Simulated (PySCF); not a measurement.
## Electronic structure of C5H6SSi (SMILES C#CCC1=CS[SiH2]1) in real space

```tsv
atom	x (Å)	y (Å)	z (Å)
C	2.6946	0.5710	-0.5117
C	1.8318	-0.1954	-0.1956
C	0.7507	-1.0824	0.1888
C	-0.5133	-0.3034	0.3935
C	-1.2464	-0.2296	1.5127
S	-2.6260	0.8378	1.2378
Si	-1.5307	0.8621	-0.6809
H	3.4691	1.2240	-0.7838
H	1.0191	-1.6054	1.1123
H	0.6090	-1.8263	-0.6035
H	-1.1100	-0.7077	2.4677
H	-1.0048	2.1897	-0.9430
H	-2.3474	0.2661	-1.7263
```

Geometry: GFN2-xTB.

The calculation used PBE0/pcSseg-1, SCF density, gas phase, non-relativistic (PySCF).

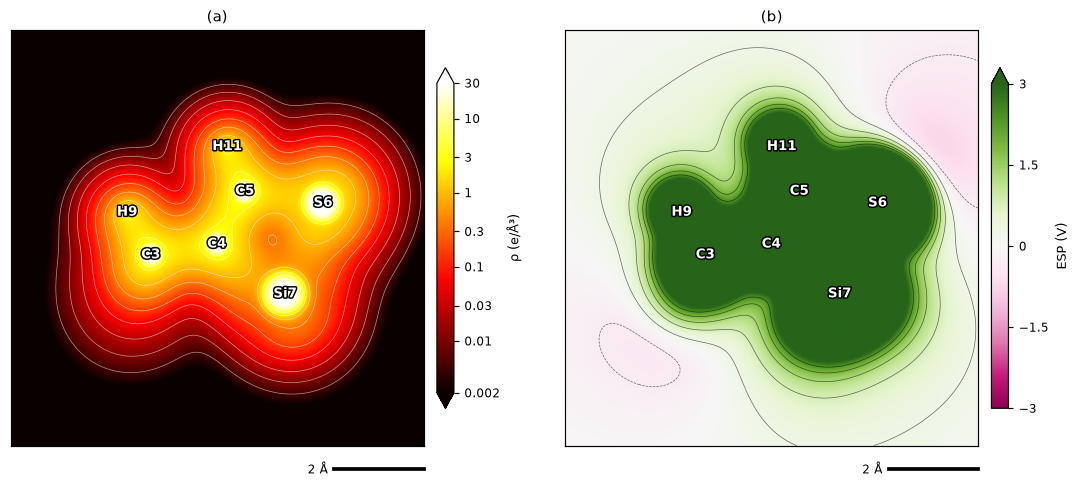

Figure 1. (a) total electron density; (b) molecular electrostatic potential on the plane of atoms C5, S6 and Si7.

Interpret the plot.

Answer. Atoms in the plane: C, S, Si and H. C–S (1.77 Å): ρ at the midpoint is about 1.3 e/Å³. C–Si (1.88 Å): ρ at the midpoint is about 0.91 e/Å³. Si–S (2.21 Å): the density is about 0.75 e/Å³ at the midpoint. C–H (1.08 Å): the density is about 2.1 e/Å³ at the midpoint. C–C (1.34 Å): the density is about 2.3 e/Å³ at the midpoint. In this plane, outside the dense part of the molecule, the potential is most negative (−0.7 V) near S6.

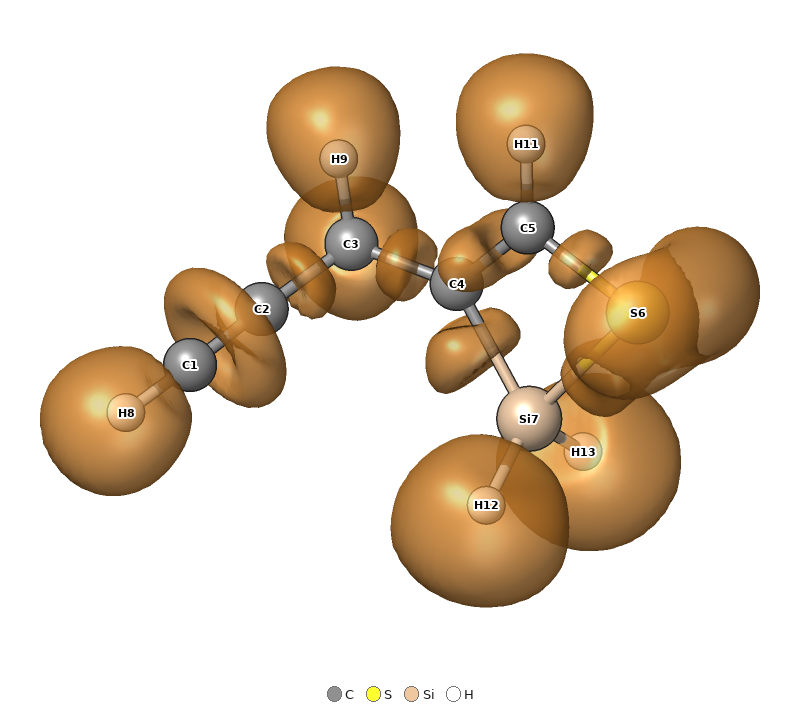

Figure 2. Isosurface of the electron localisation function at 0.8 (orange), seen across its widest extent. Only the valence region is drawn (cores and ρ < 0.01 e/Å³ removed).

Identify the bonds, lone pairs and shells in this picture.

Answer. The surface consists of four regions between bonded C–C atoms (shared pairs), one region between bonded C–S atoms (shared pairs), one region between bonded C–Si atoms (shared pairs), six regions around hydrogen nuclei and one region on S in which the atom's valence shell and bonds are merged. Along the contacts the grid gives the following. C–C (1.20 Å): the ELF peaks at about 0.85 between the atoms (a multiple bond). C–S (1.77 Å): the ELF peaks at about 0.90 between the atoms; a covalent bond.

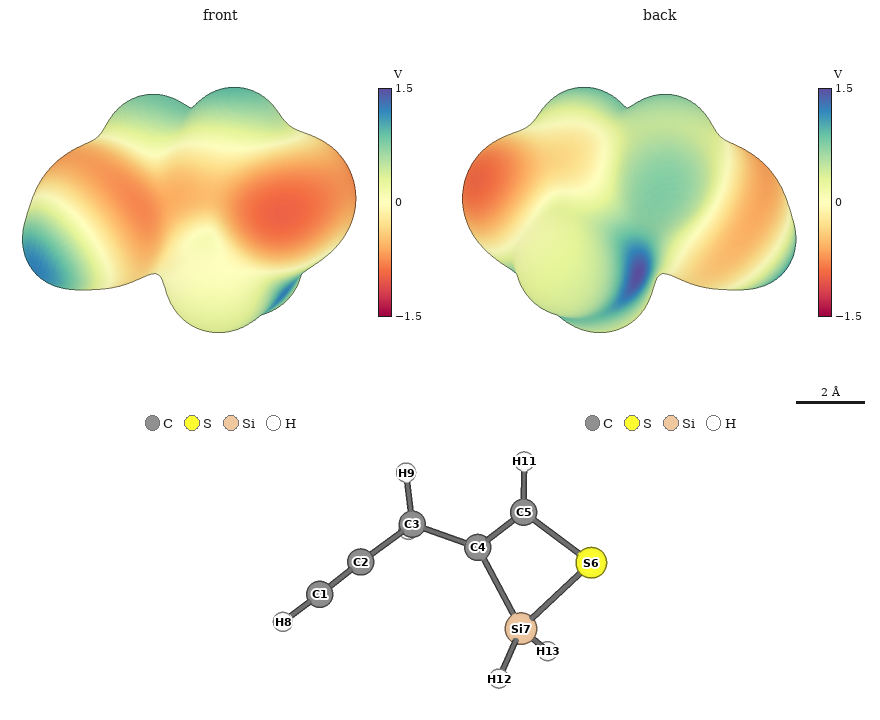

Figure 3. The molecular electrostatic potential painted on the density surface at 0.001 e/bohr³, seen from the front and from behind; the colour scale runs from red (negative) to blue (positive). The bare structure is drawn below in the same view.

Which sites attract a positive test charge, and which a negative one?

Answer. A positive charge is drawn to the negative regions and a negative charge to the positive ones. The most negative region (about −0.9 V) lies over S6, the most positive (about +1.4 V) over Si7.

Time and hardware: the PBE0/pcSseg-1 NMR shielding run behind this (13 atoms in its input) took 25 s of wall time on one thread of Arm Neoverse V2, with a peak memory of 0.74 GiB. The host was shared with other jobs, which can slow a run.
